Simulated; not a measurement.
# Scatterers in a Ir chain started as a strip of triangles, part 6 of 6

Wanted: T(E), conductance and thermopower of the chain with each of a few defects.

DFT PBE, plane waves, PAW; relaxation of a chain's period (the session's first sound run).

So far, conductance of the junction (G₀): step 5 (transmission, 18 atoms, defect one Ir replaced by Os) 1.98; step 7 (transmission, 20 atoms, defect abrupt collinear domain wall) 6.64.

### Step 9. A repeat with changed settings

This step: DFT PBE, plane waves, PAW; transmission of a junction in a chain; changed: scf.occupations.width = null, scf.occupations.method = "tetrahedron_uncorrected".

System of this step: Ir chain started as a strip of triangles, one Ir replaced by Os. The cell holds 18 atoms: 17 Ir and 1 Os. Its edges and angles: a = 9.000 Å, b = 7.500 Å, c = 21.940 Å, α = 90.0°, β = 90.0°, γ = 90.0°. Regions: held atoms, 12 atoms (12 Ir); free atoms, 6 atoms (5 Ir and 1 Os). Vacuum lies along a and b. The structure's axis is c.

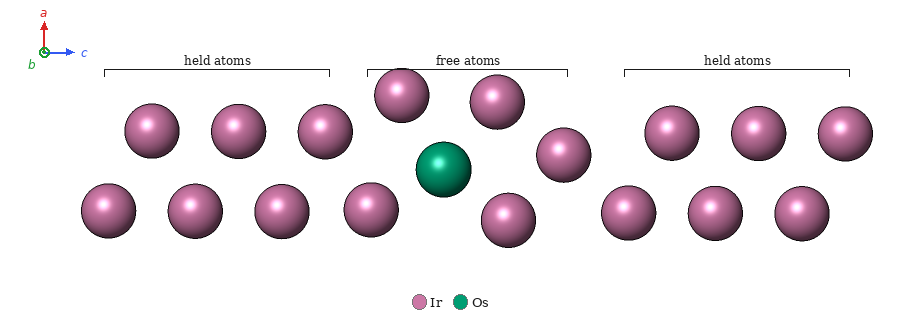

The cell of this step (iridium pink, osmium teal).

The atoms of the transmission run (one Ir replaced by Os) are kept and the input is varied, to see whether the result depends on it. The ELF is not written this time.

input.yaml reads:

```yaml
crystal:
  lattice:
    - [9.0, 0.0, 0.0]
    - [0.0, 7.5, 0.0]
    - [0.0, 0.0, 21.9395190762]
  atoms:
    - { symbol: Ir, position: [0.375548242, 0.5, -1.0e-10], spin: 0.5 }
    - { symbol: Ir, position: [0.624451758, 0.5, 0.0555555559], spin: 0.5 }
    - { symbol: Ir, position: [0.375548242, 0.5, 0.1111111109], spin: 0.5 }
    - { symbol: Ir, position: [0.624451758, 0.5, 0.1666666669], spin: 0.5 }
    - { symbol: Ir, position: [0.375548242, 0.5, 0.2222222219], spin: 0.5 }
    - { symbol: Ir, position: [0.624451758, 0.5, 0.2777777779], spin: 0.5 }
    - { symbol: Ir, position: [0.3820847272, 0.5, 0.3366427387], spin: 0.24 }
    - { symbol: Ir, position: [0.7384569437, 0.5, 0.3758366929], spin: 0.13 }
    - { symbol: Os, position: [0.5083238885, 0.5, 0.4295051137], spin: 0.25 }
    - { symbol: Ir, position: [0.7189265192, 0.5, 0.4982811417], spin: 0.13 }
    - { symbol: Ir, position: [0.3512535417, 0.5, 0.5125534295], spin: 0.45 }
    - { symbol: Ir, position: [0.5548629325, 0.5, 0.5834491586], spin: 0.49 }
    - { symbol: Ir, position: [0.375548242, 0.5, 0.6666666669], spin: 0.5 }
    - { symbol: Ir, position: [0.624451758, 0.5, 0.7222222219], spin: 0.5 }
    - { symbol: Ir, position: [0.375548242, 0.5, 0.7777777779], spin: 0.5 }
    - { symbol: Ir, position: [0.624451758, 0.5, 0.8333333329], spin: 0.5 }
    - { symbol: Ir, position: [0.375548242, 0.5, 0.8888888889], spin: 0.5 }
    - { symbol: Ir, position: [0.624451758, 0.5, 0.9444444444], spin: 0.5 }
magnetization:
  spin_polarized: true
kpoints:
  mp_grid: { grid: [1, 1, 6] }
scf:
  occupations: { method: tetrahedron_uncorrected }
hamiltonian:
  xc: pbe
output:
  transmission:
    e_range: [-2, 2]
    de: 0.035
    kmesh: [1, 1]
    reduced_basis: true
    leads: [[16, 0]]
  dos: { projected: true, e_range: [-4, 3] }
  write_potential: true
  write_density: true
  volumetric_format: npy
```

Run with:

```sh
$ dft run input.yaml --threads 4 --pin off --max-ram 8192MiB --backend cpu --events-out ev --progress --plain --runs-dir out
```

Numbers of over 12 decimals in the logs are rounded to 6 here.

Output:

```text
Engine: dft, x86_64-unknown-linux-gnu
Pseudopotentials: kind: paw
Pseudopotential: Ir, paw, valence charge 17, recommended cutoff 420 eV (normal), Ir.paw
Pseudopotential: Os, paw, valence charge 16, recommended cutoff 420 eV (normal), Os.paw
Functional definition: PBE
  parameter kappa = 0.804
  parameter beta = 0.066725
  exchange = pbe_x(kappa = kappa, mu = beta*pi^2/3)
  correlation = pbe_c(beta = beta)
Crystal: 18 atoms, lattice volume = 1480.918 Å³
Basis set: ecut = 420 eV, 29011 PW (Γ)
Bands: 188, of which v1, the nominal top of the filled ones, is band 153 counted from 1 (152 counted from 0)
Symmetry: 2 space group operations
Space group: Pm (ITA 6), of the structure as read, at distance tolerance 1.1e-4 Å
Magnetic group: BNS 6.18 (UNI 25), of the structure as read, at distance tolerance 1.1e-4 Å
k-points: 4 of 6 (time reversal used)
Non-local potential: Ir, projectors of the file, l = 0: 3, l = 1: 2, l = 2: 2, l = 3: 1
Non-local potential: Os, projectors of the file, l = 0: 3, l = 1: 2, l = 2: 2, l = 3: 1
PAW form: soft (Blöchl's): semilocal exchange-correlation on the pseudo side does not see the compensation charge
PAW one-centre angular grid: Ir, 590 points (default); XC on 64 Gauss nodes
PAW one-centre angular grid: Os, 590 points (default); XC on 64 Gauss nodes
Initial density: superposition of atomic densities (neutral atoms: chi_scale 0, normalization atom)
Starting moments: Σ|m| = 7.69 μB on 18 of 18 sites
Initial wavefunctions: pseudopotential atomic-orbital guess
Functional: x = pbe(κ = 0.804, μ = 0.219515), c = pbe(β = 0.066725)
SCF iter   1: F=—  HF=-214238.453622 eV  |F-HF|=—  |Δ(HF+E_count)|=         —  Δρ=2.07e-2 (↑1.83e-2 ↓2.07e-2)  dr2=4.65e1  dr2_m=7.76e-1  M=3.550 μB ∫|m|=3.772 μB  β_m=0.30  ethr=3.10e-3  ⟨swp⟩=6.5  Hψ=5349  notcnv=0  defer=47
preconditioner: auto → none  [metal: no gap  n_scr=224 (ndim 8)  ℏωp=12.2 eV  f_vac=0.613  sad-step TF]
SCF iter   2: F=—  HF=-214235.106187 eV  |F-HF|=—  |Δ(HF+E_count)|=    3.35e0  Δρ=1.47e-2 (↑1.35e-2 ↓1.47e-2)  dr2=3.12e1  dr2_m=3.87e-1  M=3.955 μB ∫|m|=4.139 μB  β_m=0.30  ethr=3.10e-3  ⟨swp⟩=2.0  Hψ=1961  notcnv=0  defer=208
SCF iter   3: F=—  HF=-214273.350605 eV  |F-HF|=—  |Δ(HF+E_count)|=    3.82e1  Δρ=5.07e-2 (↑4.71e-2 ↓5.07e-2)  dr2=1.97e3  dr2_m=6.74e-1  M=1.000 μB ∫|m|=1.688 μB  β_m=0.30  ethr=3.10e-3  ⟨swp⟩=4.0  Hψ=4158  notcnv=0  defer=217
SCF iter   4: F=—  HF=-214271.628609 eV  |F-HF|=—  |Δ(HF+E_count)|=    1.72e0  Δρ=4.82e-2 (↑4.82e-2 ↓4.79e-2)  dr2=1.81e3  dr2_m=2.79e-1  M=2.491 μB ∫|m|=2.650 μB  β_m=0.30  ethr=3.10e-3  ⟨swp⟩=3.2  Hψ=2538  notcnv=0  defer=205
SCF iter   5: F=—  HF=-214302.368404 eV  |F-HF|=—  |Δ(HF+E_count)|=    3.07e1  Δρ=6.23e-2 (↑6.23e-2 ↓6.17e-2)  dr2=2.81e3  dr2_m=2.76e-1  M=1.000 μB ∫|m|=1.253 μB  β_m=0.30  ethr=3.10e-3  ⟨swp⟩=3.1  Hψ=2776  notcnv=0  defer=218
[...]
SCF iter   7: F=—  HF=-214234.825772 eV  |F-HF|=—  |Δ(HF+E_count)|=    1.22e1  Δρ=2.06e-2 (↑2.04e-2 ↓2.06e-2)  dr2=1.39e2  dr2_m=5.13e-2  M=1.384 μB ∫|m|=1.514 μB  β_m=0.30  ethr=3.10e-3  ⟨swp⟩=2.0  Hψ=2357  notcnv=0  defer=211
SCF iter   8: F=—  HF=-214233.822444 eV  |F-HF|=—  |Δ(HF+E_count)|=    1.00e0  Δρ=1.64e-2 (↑1.59e-2 ↓1.64e-2)  dr2=5.91e1  dr2_m=5.32e-2  M=1.000 μB ∫|m|=1.317 μB  β_m=0.30  ethr=3.10e-3  ⟨swp⟩=3.0  Hψ=3789  notcnv=0  defer=210
SCF iter   9: F=—  HF=-214236.573223 eV  |F-HF|=—  |Δ(HF+E_count)|=    2.75e0  Δρ=2.65e-2 (↑2.65e-2 ↓2.63e-2)  dr2=1.80e2  dr2_m=5.24e-2  M=1.000 μB ∫|m|=1.283 μB  β_m=0.30  ethr=3.10e-3  ⟨swp⟩=3.0  Hψ=3797  notcnv=0  defer=214
[...]
spin-set hold released at iteration 16 (site moments' squared step at or under half its running peak, from the soft ceiling on): the magnetisation degrees of freedom join the quasi-Newton model from the next iteration; the mixer history was flushed
[...]
SCF iter  93: F=—  HF=-214231.569740 eV  |F-HF|=—  |Δ(HF+E_count)|=   6.37e-5  Δρ=1.64e-4 (↑1.60e-4 ↓1.64e-4)  dr2=1.41e-3  dr2_m=1.99e-4  M=1.000 μB ∫|m|=9.846 μB  β_m=0.09  ethr=7.57e-8  ⟨swp⟩=2.8  Hψ=1920  notcnv=0  defer=211
SCF iter  94: F=—  HF=-214231.569769 eV  |F-HF|=—  |Δ(HF+E_count)|=   2.91e-5  Δρ=1.53e-4 (↑1.46e-4 ↓1.53e-4)  dr2=2.48e-4  dr2_m=1.96e-4  M=1.000 μB ∫|m|=9.832 μB  β_m=0.27  ethr=7.57e-8  ⟨swp⟩=2.2  Hψ=1820  notcnv=0  defer=211
SCF iter  95: F=—  HF=-214231.570104 eV  |F-HF|=—  |Δ(HF+E_count)|=   3.35e-4  Δρ=2.63e-4 (↑2.01e-4 ↓2.63e-4)  dr2=2.00e-2  dr2_m=2.68e-4  M=1.000 μB ∫|m|=9.827 μB  β_m=0.17  ethr=7.57e-8  ⟨swp⟩=4.0  Hψ=2049  notcnv=0  defer=211  recentre
SCF iter  96: F=—  HF=-214231.569925 eV  |F-HF|=—  |Δ(HF+E_count)|=   1.79e-4  Δρ=1.43e-4 (↑1.35e-4 ↓1.43e-4)  dr2=1.49e-3  dr2_m=1.58e-4  M=1.000 μB ∫|m|=9.809 μB  β_m=0.06  ethr=7.57e-8  ⟨swp⟩=4.0  Hψ=2004  notcnv=0  defer=211
SCF iter  97: F=—  HF=-214231.569961 eV  |F-HF|=—  |Δ(HF+E_count)|=   3.54e-5  Δρ=1.40e-4 (↑1.40e-4 ↓1.13e-4)  dr2=4.08e-4  dr2_m=1.56e-4  M=1.000 μB ∫|m|=9.795 μB  β_m=0.07  ethr=7.57e-8  ⟨swp⟩=2.9  Hψ=1902  notcnv=0  defer=211
SCF iter  98: F=—  HF=-214231.569336 eV  |F-HF|=—  |Δ(HF+E_count)|=   6.25e-4  Δρ=1.35e-4 (↑9.23e-5 ↓1.35e-4)  dr2=4.37e-4  dr2_m=1.38e-4  M=1.000 μB ∫|m|=9.766 μB  β_m=0.10  ethr=7.57e-8  ⟨swp⟩=10.0  Hψ=5561  notcnv=0
SCF iter  99: F=—  HF=-214231.569385 eV  |F-HF|=—  |Δ(HF+E_count)|=   4.91e-5  Δρ=1.28e-4 (↑1.28e-4 ↓8.50e-5)  dr2=3.01e-4  dr2_m=1.27e-4  M=1.000 μB ∫|m|=9.743 μB  β_m=0.10  ethr=7.57e-8  ⟨swp⟩=1.0  Hψ=3471  notcnv=0
SCF iter 100: F=—  HF=-214231.569418 eV  |F-HF|=—  |Δ(HF+E_count)|=   3.31e-5  Δρ=1.00e-4 (↑1.00e-4 ↓8.48e-5)  dr2=1.38e-4  dr2_m=8.93e-5  M=1.000 μB ∫|m|=9.736 μB  β_m=0.16  ethr=7.57e-8  ⟨swp⟩=1.0  Hψ=3210  notcnv=0
Error: did not converge after 100 iterations: dr2 = 1.38e-4 (threshold 1.00e-7), under the density mixer `msr1`, which `scf.mixing.algorithm: auto` chose by the deck's other keys (type `scf.mixing.algorithm: msr1` to keep it); raise `scf.max_iter`, which need not help a stalled SCF, or adjust the mixing (`scf.mixing`) or, under a smearing, its width (`scf.occupations.width`, in either direction: another width is another result); this SCF holds its density and magnetisation to the symmetry operations that it keeps, and cannot end on a state that breaks one of them: if the state sought breaks one, re-run with `crystal.symmetry.detect: [rest of the remark cut]
```

It took 3.3 min on 4 threads of Intel Xeon 6975P-C (Granite Rapids), shared host; peak memory 5.2 GiB.

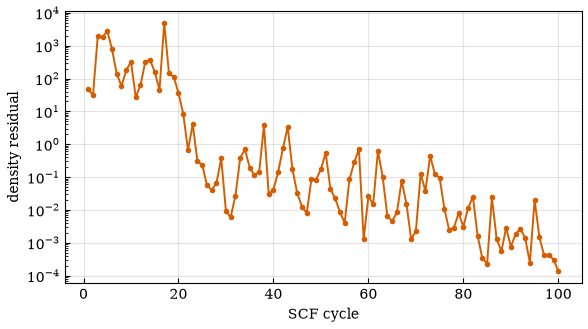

Residual by cycle in this run.

No converged result was reached; the numbers in the log don't describe the system.

After 100 cycles the residual stands at 1.4e-4, still falling.

The program's message: “Error: did not converge after 100 iterations: dr2 = 1.38e-4 (threshold 1.00e-7), under the density mixer `msr1`, which `scf.mixing.algorithm: auto` chose by the deck's other keys (type `scf.mixing.alg …”

### Step 10. What came out

```
conductance of the perfect wire           : 7.98 G₀
conductance, one Ir replaced by Os        : 1.98 G₀
thermopower, one Ir replaced by Os        : 2.41 μV/K
conductance, abrupt collinear domain wall : 6.64 G₀
thermopower, abrupt collinear domain wall : -2.70 μV/K
```

**Reading.** The lowest conductance comes with one Ir replaced by Os (1.98 G₀) and the highest with abrupt collinear domain wall (6.64 G₀). With one Ir replaced by Os, 26 % of the conductance of that run's own lead (7.73 G₀) is left. With abrupt collinear domain wall, 84 % of the conductance of that run's own lead (7.87 G₀) is left. Transport is coherent and elastic here: the atoms are frozen, so scattering by vibrations plays no part. With one Ir replaced by Os several atoms of the wire itself moved far in the relaxation, so the changed stretch between the held leads may scatter as well as the defect. The free region is short: held atoms still bear up to 1.4 eV/Å after a relaxation, and in that cell it isn't centred on the defect. Spin-orbit coupling is left out, which matters for the bands of heavy atoms. No search over magnetic orders was made; another may lie lower. In 2 runs the program finds the step of the lead's Hamiltonian too large, so longer leads may change the transmission. One term of the program's error estimate for a conductance, of a junction or of the perfect wire, reaches 23 % in this session.

[Logs are printed without paths, hosts, clocks, repeated set-up lines and the standing remarks that a program may print on its own settings, such as how far it seeks lower states.]

[Hosts, paths, dates, database ids (printed as entryN), source tags and the programs' standing remarks are cut or masked in the printed files.]
